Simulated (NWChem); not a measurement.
**NMR shielding calculation of BH (charge −3)**

System: BH (borane(1)), charge −3.
Method: B3LYP/aug-cc-pVTZ, RKS, dispersion D3(0) (NWChem 7.3.0).

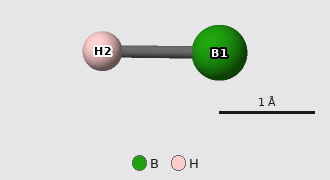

The structure (ball-and-stick view, seen at a tilt; atoms are numbered from 1 in the order of the input). Bond lengths as drawn: B–H 1.23 Å.

## Input
```
start mol
title "BH nmr"
memory total 2200 mb
charge -3

geometry units angstrom noautosym nocenter noautoz
  B     0.000000    0.000000    0.000000
  H     0.000000    0.000000    1.232400
end

basis spherical
  * library aug-cc-pVTZ
end

dft
  xc b3lyp
  disp vdw 3
  grid fine
  direct
  iterations 100
  mulliken
  print low
end

property
  shielding
end

task dft property
```

Run on 1 thread of AMD EPYC (Zen 5), 16 GiB of memory available, shared host.

Launch command:
```bash
nwchem mol.nw > mol.out
```

## Output
```
Northwest Computational Chemistry Package (NWChem) 7.3.0
             --------------------------------------------------------

           Job information
           ---------------

    nwchem branch   = 7.3.0
    use scalapack   = T
    input           = mol.nw
    prefix          = mol.
    data base       = ./mol.db
    status          = startup
    nproc           =        1

           Memory information
           ------------------

    heap     =     72089594 doubles =      550.0 Mbytes
    stack    =     72089599 doubles =      550.0 Mbytes
    global   =    144179200 doubles =     1100.0 Mbytes (distinct from heap & stack)
    total    =    288358393 doubles =     2200.0 Mbytes
    verify   = yes
    hardfail = no

           Directory information
           ---------------------

  0 permanent = .
  0 scratch   = .

                                NWChem Input Module
                                -------------------

                                      BH nmr
                                      ------

 Scaling coordinates for geometry "geometry" by  1.889725989
 (inverse scale =  0.529177249)

                             Geometry "geometry" -> ""
                             -------------------------

 Output coordinates in angstroms (scale by  1.889725989 to convert to a.u.)

  No.       Tag          Charge          X              Y              Z
 ---- ---------------- ---------- -------------- -------------- --------------
    1 B                    5.0000     0.00000000     0.00000000     0.00000000
    2 H                    1.0000     0.00000000     0.00000000     1.23240000

      Atomic Mass
      -----------

      B                 11.009310
      H                  1.007825

 Effective nuclear repulsion energy (a.u.)       2.1469378814

            Nuclear Dipole moment (a.u.)
            ----------------------------
        X                 Y               Z
 ---------------- ---------------- ----------------
     0.0000000000     0.0000000000     2.3288983083

            XYZ format geometry
            -------------------
     2
 geometry
 B                     0.00000000     0.00000000     0.00000000
 H                     0.00000000     0.00000000     1.23240000

 ==============================================================================
                                internuclear distances
 ------------------------------------------------------------------------------
       center one      |      center two      | atomic units |  angstroms
 ------------------------------------------------------------------------------
    2 H                |   1 B                |     2.32890  |     1.23240
 ------------------------------------------------------------------------------
                         number of included internuclear distances:          1
 ==============================================================================

 Summary of "ao basis" -> "" (spherical)
 ------------------------------------------------------------------------------
       Tag                 Description            Shells   Functions and Types
 ---------------- ------------------------------  ------  ---------------------
 *                        aug-cc-pVTZ                 on all atoms

                              NWChem Property Module
                              ----------------------

                                      BH nmr

  itol2e modified to match energy
  convergence criterion.

                                 NWChem DFT Module
                                 -----------------

                                      BH nmr

                      Basis "ao basis" -> "ao basis" (spherical)
                      -----
  [basis functions not shown]

 Summary of "ao basis" -> "ao basis" (spherical)
 ------------------------------------------------------------------------------
       Tag                 Description            Shells   Functions and Types
 ---------------- ------------------------------  ------  ---------------------
 B                        aug-cc-pVTZ               14       46   5s4p3d2f
 H                        aug-cc-pVTZ                9       23   4s3p2d

  Caching 1-el integrals
          Number of electrons:          9
 ------------------------------------------------------------------------
 Odd number of electrons. Please specify a                      restricted open-shell or open-shell calculation                   9
 ------------------------------------------------------------------------
 ------------------------------------------------------------------------
  current input line :
    29: task dft property
 ------------------------------------------------------------------------
 ------------------------------------------------------------------------
 There is an error in the input file
 ------------------------------------------------------------------------

0:Odd number of electrons. Please specify a                      restricted open-shell or open-shell calculation:Received an Error in Communication
  Errorcode: 9
```

## What the run reported

| quantity | value |
| --- | --- |
| outcome | refused by the program |

Some settings of this run were drawn to be unusual or wrong (charge set to -3 (from 0)). The program refused the input: “Odd number of electrons. Please specify a                      restricted open-shell or open-shell calculation”

Cost: the NWChem run behind this (2 atoms in its input) lasted 0.54 s of wall time on one thread of AMD EPYC 9R45 (Zen 5). The machine was shared with other jobs, which can slow a run.
